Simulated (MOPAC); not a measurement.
## C₂H₇GaO₂ (charge +1): single-point calculation

The run: single-point calculation of C₂H₇GaO₂, charge +1, multiplicity 2. Method and program: AM1, unrestricted (MOPAC 23.2.5).

The geometry was optimised with AM1.

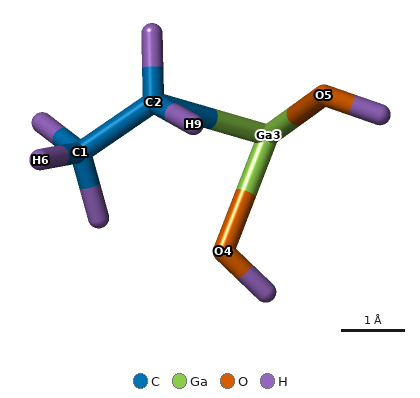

*The structure (stick view, seen at a tilt; atoms are numbered from 1 in the order of the input). Sticks mark near contacts.*

Input file (input.mop):
```
DISP CHARGE=1 UHF 1SCF AM1 AUX(PRECISION=9) THREADS=1
C2H7GaO2

C -0.317146 1 0.147729 1 1.639793 1
C 0.615023 1 0.535354 1 0.584784 1
Ga -0.433337 1 0.265321 1 -1.553579 1
O -0.933365 1 -1.474329 1 -0.611447 1
O 1.565374 1 0.058666 1 -1.934605 1
H 0.286977 1 -0.186131 1 2.530099 1
H -0.948131 1 -0.739409 1 1.337455 1
H -0.992396 1 0.981320 1 1.950362 1
H 1.370577 1 -0.212160 1 0.253433 1
H 0.909523 1 1.593312 1 0.491062 1
H -1.162530 1 -2.125307 1 -1.255739 1
H 1.666522 1 -0.385356 1 -2.761863 1
```

Machine: 1 thread of Arm Neoverse V1, 24 GiB of memory available, shared host.

Run as:
```bash
mopac input.mop
```

Output:
```
MOPAC v23.2.5
AM1 CALCULATION RESULTS

 *  AM1        - The AM1 Hamiltonian to be used
 *  UHF        - UNRESTRICTED HARTREE-FOCK CALCULATION
 *
 *
 *
 *                 CHARGE ON SYSTEM = +1
 *
 *
 *
 *  1SCF       - DO 1 SCF AND THEN STOP
 *  THREADS=1  - MULTI-THREADING NOT USED
 *  AUX        - OUTPUT AUXILIARY INFORMATION
 *  DISP       - PRINT DISPERSION AND HYDROGEN BOND ENERGIES
DISP CHARGE=1 UHF 1SCF AM1 AUX(PRECISION=9) THREADS=1
 C2H7GaO2

   ATOM   CHEMICAL          X               Y               Z
  NUMBER   SYMBOL      (ANGSTROMS)     (ANGSTROMS)     (ANGSTROMS)

     1       C         -0.31714600  *   0.14772900  *   1.63979300  *
     2       C          0.61502300  *   0.53535400  *   0.58478400  *
     3      Ga         -0.43333700  *   0.26532100  *  -1.55357900  *
     4       O         -0.93336500  *  -1.47432900  *  -0.61144700  *
     5       O          1.56537400  *   0.05866600  *  -1.93460500  *
     6       H          0.28697700  *  -0.18613100  *   2.53009900  *
     7       H         -0.94813100  *  -0.73940900  *   1.33745500  *
     8       H         -0.99239600  *   0.98132000  *   1.95036200  *
     9       H          1.37057700  *  -0.21216000  *   0.25343300  *
    10       H          0.90952300  *   1.59331200  *   0.49106200  *
    11       H         -1.16253000  *  -2.12530700  *  -1.25573900  *
    12       H          1.66652200  *  -0.38535600  *  -2.76186300  *

          CARTESIAN COORDINATES

    NO.       ATOM           X           Y           Z

     1         C         -0.3171      0.1477      1.6398
     2         C          0.6150      0.5354      0.5848
     3        Ga         -0.4333      0.2653     -1.5536
     4         O         -0.9334     -1.4743     -0.6114
     5         O          1.5654      0.0587     -1.9346
     6         H          0.2870     -0.1861      2.5301
     7         H         -0.9481     -0.7394      1.3375
     8         H         -0.9924      0.9813      1.9504
     9         H          1.3706     -0.2122      0.2534
    10         H          0.9095      1.5933      0.4911
    11         H         -1.1625     -2.1253     -1.2557
    12         H          1.6665     -0.3854     -2.7619

           Empirical Formula: C2 H7 O2 Ga  =    12 atoms

      MOLECULAR POINT GROUP   :   C1

          UHF CALCULATION, NO. OF ALPHA ELECTRONS =   15
                           NO. OF BETA  ELECTRONS =   14

 -------------------------------------------------------------------------------
 DISP CHARGE=1 UHF 1SCF AM1 AUX(PRECISION=9) THREADS=1
 C2H7GaO2

     1SCF WAS SPECIFIED, SO BFGS WAS NOT USED
     SCF FIELD WAS ACHIEVED

                              AM1 CALCULATION

          FINAL HEAT OF FORMATION =        148.49288 KCAL/MOL =     621.29421 KJ/MOL

          TOTAL ENERGY            =     -24051.77075 KCAL/MOL = ELECTRONIC ENERGY + CORE-CORE REPULSION
          ENERGY OF ATOMS         =      24200.26363 KCAL/MOL
                              SUM =        148.49288 KCAL/MOL
          DISPERSION ENERGY       =          0.00000 KCAL/MOL
                              SUM =        148.49288 KCAL/MOL = FINAL HEAT OF FORMATION

          TOTAL ENERGY            =      -1042.98349 EV
          ELECTRONIC ENERGY       =      -3087.47679 EV
          CORE-CORE REPULSION     =       2044.49330 EV
          COSMO AREA              =        130.87 SQUARE ANGSTROMS
          COSMO VOLUME            =        120.79 CUBIC ANGSTROMS

          IONIZATION POTENTIAL    =         15.398079 EV
          ALPHA SOMO LUMO (EV)    =        -15.860 -7.091
          BETA  SOMO LUMO (EV)    =        -15.398 -7.873
          NO. OF ALPHA ELECTRONS  =         15
          NO. OF BETA  ELECTRONS  =         14
          MOLECULAR WEIGHT        =        132.8111         POINT GROUP:  C1

          MOLECULAR DIMENSIONS (Angstroms)

            Atom       Atom       Distance
            H    12    H     8     5.58057
            H    11    H    10     4.38375
            H     6   Ga     3     2.83476

          SCF CALCULATIONS        =          1

          WALL-CLOCK TIME         =      0.035 SECONDS
          COMPUTATION TIME        =      0.039 SECONDS

   ATOM   CHEMICAL          X               Y               Z
  NUMBER   SYMBOL      (ANGSTROMS)     (ANGSTROMS)     (ANGSTROMS)

     1       C         -0.31714600  *   0.14772900  *   1.63979300  *
     2       C          0.61502300  *   0.53535400  *   0.58478400  *
     3      Ga         -0.43333700  *   0.26532100  *  -1.55357900  *
     4       O         -0.93336500  *  -1.47432900  *  -0.61144700  *
     5       O          1.56537400  *   0.05866600  *  -1.93460500  *
     6       H          0.28697700  *  -0.18613100  *   2.53009900  *
     7       H         -0.94813100  *  -0.73940900  *   1.33745500  *
     8       H         -0.99239600  *   0.98132000  *   1.95036200  *
     9       H          1.37057700  *  -0.21216000  *   0.25343300  *
    10       H          0.90952300  *   1.59331200  *   0.49106200  *
    11       H         -1.16253000  *  -2.12530700  *  -1.25573900  *
    12       H          1.66652200  *  -0.38535600  *  -2.76186300  *

                             CARTESIAN COORDINATES

   1    C       -0.317146000     0.147729000     1.639793000
   2    C        0.615023000     0.535354000     0.584784000
   3   Ga       -0.433337000     0.265321000    -1.553579000
   4    O       -0.933365000    -1.474329000    -0.611447000
   5    O        1.565374000     0.058666000    -1.934605000
   6    H        0.286977000    -0.186131000     2.530099000
   7    H       -0.948131000    -0.739409000     1.337455000
   8    H       -0.992396000     0.981320000     1.950362000
   9    H        1.370577000    -0.212160000     0.253433000
  10    H        0.909523000     1.593312000     0.491062000
  11    H       -1.162530000    -2.125307000    -1.255739000
  12    H        1.666522000    -0.385356000    -2.761863000

           Empirical Formula: C2 H7 O2 Ga  =    12 atoms

      MOLECULAR POINT GROUP   :   C1

          ALPHA EIGENVALUES
 -43.82521 -40.31405 -39.13080 -28.94573 -24.20034 -22.21137 -21.63525 -21.02939
 -20.52015 -19.54538 -18.95704 -18.02845 -17.23728 -17.02170 -15.85964  -7.09143
  -6.05802  -5.79452  -3.65879  -1.97956  -1.67361  -1.30140  -0.95112  -0.60604
  -0.21356   0.18937   1.56440

           BETA EIGENVALUES
 -40.48330 -39.64197 -38.68418 -28.95903 -23.48662 -21.83473 -21.10341 -19.78640
 -19.52047 -18.87464 -17.47797 -16.91769 -16.18885 -15.39808  -7.87330  -7.06701
  -5.57716  -4.97175  -3.76266  -1.98766  -1.69097  -1.31912  -0.62546  -0.56581
  -0.21301   0.19334   1.68036

              NET ATOMIC CHARGES AND DIPOLE CONTRIBUTIONS

  ATOM NO.   TYPE          CHARGE      No. of ELECS.   s-Pop       p-Pop
    1          C          -0.298060        4.2981     1.23092     3.06713
    2          C           0.203719        3.7963     1.30431     2.49197
    3         Ga           0.245740        2.7543     0.02358     2.73068
    4          O          -0.407936        6.4079     1.88183     4.52611
    5          O          -0.118108        6.1181     1.87867     4.23943
    6          H           0.199945        0.8001     0.80006
    7          H           0.192445        0.8076     0.80755
    8          H           0.147315        0.8527     0.85269
    9          H           0.162175        0.8378     0.83782
   10          H           0.165919        0.8341     0.83408
   11          H           0.233392        0.7666     0.76661
   12          H           0.273454        0.7265     0.72655
 DIPOLE           X         Y         Z       TOTAL
 POINT-CHG.     3.417     1.421     3.618     5.176
 HYBRID        -0.342    -0.286    -1.619     1.679
 SUM            3.075     1.135     2.000     3.839

          ATOMIC ORBITAL ELECTRON POPULATIONS

     Atom    s        px        py        pz
    1  C   1.23092   1.01474   1.09713   0.95526
    2  C   1.30431   0.79131   1.06668   0.63398
    3 Ga   0.02358   0.37268   0.88421   1.47379
    4  O   1.88183   1.79350   1.38588   1.34674
    5  O   1.87867   1.84550   1.10517   1.28876
    6  H   0.80006
    7  H   0.80755
    8  H   0.85269
    9  H   0.83782
   10  H   0.83408
   11  H   0.76661
   12  H   0.72655

                    (SZ)    =    0.500000
                    (S**2)  =    0.854260

          ATOMIC ORBITAL SPIN POPULATIONS

    Atom   Total    s     px     py     pz
         Atomic
    1  C  0.0024  0.000  0.002  0.002 -0.002
    2  C -0.0395  0.000 -0.021 -0.001 -0.018
    3 Ga -0.2330 -0.005 -0.012 -0.196 -0.020
    4  O  0.3451 -0.007  0.048  0.113  0.192
    5  O  0.9789  0.014  0.014  0.733  0.217
    6  H -0.0078 -0.008
    7  H -0.0045 -0.004
    8  H -0.0003 -0.000
    9  H -0.0032 -0.003
   10  H  0.0020  0.002
   11  H -0.0109 -0.011
   12  H -0.0292 -0.029

 *                    *
 * JOB ENDED NORMALLY *
 *                    *

 TOTAL JOB TIME:             0.04 SECONDS

 == MOPAC DONE ==
```

Summary:

| quantity | value |
| --- | --- |
| outcome | converged |
| total energy | −38.328936 hartree |
| dispersion energy | 0.000000 hartree |
| heat of formation | 148.49 kcal/mol |
| basis functions | 27 |
| ⟨S²⟩ | 0.854 |
| peak memory | 0.099 GiB |

Notes:

⟨S²⟩ is 0.85 against 0.75 for a pure state: the solution is spin-contaminated. MOPAC's energies along a path are heats of formation.
